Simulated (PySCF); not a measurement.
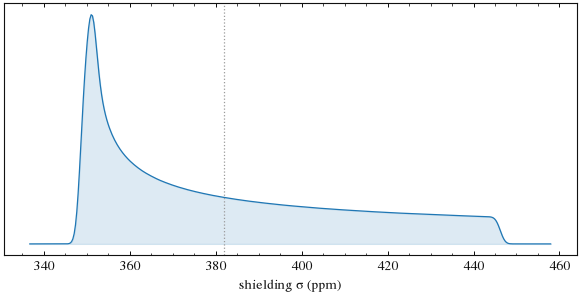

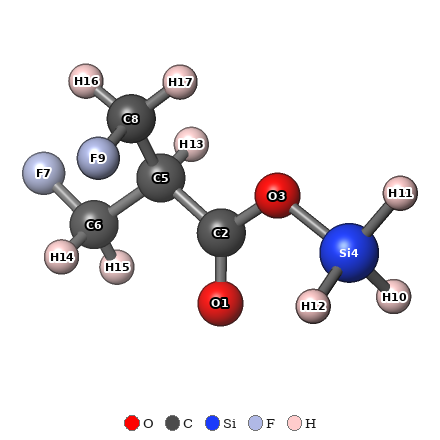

Static powder pattern (²⁹Si) from GIAO shielding tensors of C₄H₈F₂O₂Si, SMILES O=C(O[SiH3])C(CF)CF, PBE0/pcSseg-1 (IEF-PCM dimethylsulfoxide) in PySCF, at a PBE0-D3(BJ)/def2-SVP geometry (no frequency check); absolute shielding, one fixed geometry of the isolated molecule without any motion, no dipolar terms. The dotted line is the isotropic value; skew is 3(σiso − σ22)/span.

**The pattern belongs to Si4. Give the principal values, span and skew.**

Si4: σ11, σ22, σ33 = 348, 351, 446 ppm, isotropic 382, span 98 ppm, skew 0.94.

Note: one conformer of a flexible molecule.

Cost: a run of the PBE0/pcSseg-1 NMR shielding calculation behind this (17 atoms in its input) took 28 s of wall time on one thread of Arm Neoverse V1, with a peak memory of 1.2 GiB. The host was shared with other jobs, which can slow a run.
